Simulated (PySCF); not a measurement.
## GeH$_{2}$BrF (charge +1): single-point calculation

- system: GeH$_{2}$BrF, charge +1, multiplicity 2
- method: MP2/cc-pVTZ, UHF (PySCF 2.14.0)

The geometry is that of the parent species in another charge or spin state. The geometry comes from this level: PBE0-D4/def2-TZVP.

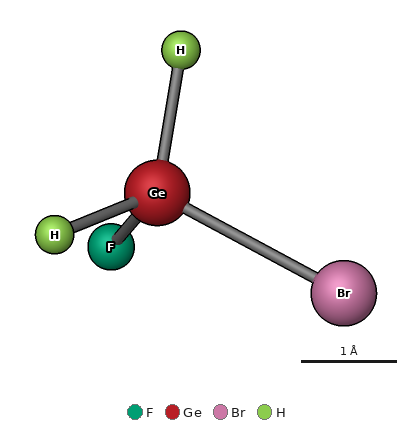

Figure 1. The structure (ball-and-stick view, seen at a tilt). Sticks mark near contacts. Bond lengths as drawn: Br–Ge 2.29 Å, F–Ge 1.73 Å and Ge–H 1.53 Å.

The input (input.py):
```python
from pyscf import gto, scf, mp

system = gto.M(
    atom='''
F       -1.404200      -0.636400       0.708300
Ge      -0.067600       0.121600      -0.088700
Br       1.786000      -1.117800       0.415200
H        0.076200       1.519100       0.514700
H       -0.340400       0.039900      -1.590900
''',
    basis='cc-pvtz',
    max_memory=1860,
    spin=1,
    verbose=3,
    charge=1,
)

mf = scf.UHF(system)
mf.conv_tol = 1e-12
mf.kernel()

pt = mp.MP2(mf, frozen=19).run()
etot = pt.e_tot
print('E = %.10f Eh' % etot)
```

Machine: 1 thread of Intel Xeon (Granite Rapids), 16 GiB of memory available, shared host.

Launched with:
```bash
OMP_NUM_THREADS=1 python input.py
```

What the program printed:
```
WARN: HOMO -0.349294272502474 >= LUMO -0.349294272502474

converged SCF energy = -4748.21510340169  <S^2> = 0.76022666  2S+1 = 2.0102006
E(UMP2) = -4748.85270272644  E_corr = -0.637599324751418
E(SCS-UMP2) = -4748.82983429257  E_corr = -0.614730890876686
E = -4748.8527027264 Eh
```

Summary:

- outcome: converged
- total energy: −4748.852703 hartree
- SCF energy: −4748.215103 hartree
- correlation energy: −0.637599 hartree
- basis functions: 144
- ⟨S²⟩: 0.760
- wall time: 46 s
- peak memory: 1 GiB

The record of the run, not the program, notes: dipole of an ion depends on the origin.
